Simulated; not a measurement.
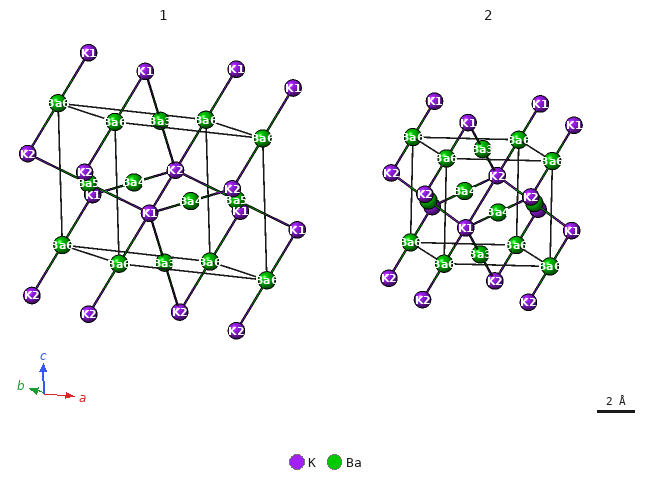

Two geometries of a crystal of KBa₂ (a generated structure, set up in R-3m) (coarse preliminary run), drawn at one scale. One is the start of a relaxation, the other its converged end. The picture is a ball-and-stick view of the cell of the calculation, seen slightly off an axis.

The calculation used an electronic-structure code, DFT PBE, scalar-relativistic, plane waves, PAW. Settings: plane-wave cutoff 420 eV; k-point mesh 3 × 3 × 3; occupations gaussian; smearing width 0.1 eV; no spin polarisation; cell and atoms relaxed; force threshold 0.04 eV/Å; at most 70 steps.

Question: Which geometry has the lower energy?

Answer: Structure 1 is the relaxed one. After 12 accepted moves (14 points after the start) the energy has fallen by 1003 meV per atom. The largest force component goes from 0.43 to 0.001 eV/Å. The pressure goes from 12.33 to 0.02 GPa. At 2 points the geometry stayed and the basis and grid were re-selected for the new cell (energy shift of 65.9 meV per atom at most each time). The largest moves relative to the cell, 0.69 Å, are those of K1 and K2. K2 goes along [−1 −1 −1]. Ba stays in place. The volume changes by +149.9 %, with a = b = c 6.031 → 8.360 Å (+38.6 %), α 94.0° → 101.4°, β 94.0° → 101.4°, γ 94.0° → 101.4°. Among the contacts that change: K1–Ba3 2.582 → 3.740 Å, K1–Ba6 2.803 → 3.944 Å, K1–K2 4.082 → 3.367 Å. Bond angles that change, for instance: K2–K1–Ba3 80.5° → 92.9°, Ba3–K1–Ba6 99.5° → 87.1°, Ba3–K1–Ba4 117.3° → 119.7°. The space group stays R-3m (No. 166).

Run time: the PBE cell relaxation behind this (6 atoms in its input) took 3 min on one thread of Arm Neoverse N1, with a peak memory of 0.63 GiB. Command: `dft run input.yaml --threads 1 --pin off --max-ram 2560MiB --backend cpu --events-out ev --progress --plain --runs-dir out`. The host was shared, and the program was a development build.
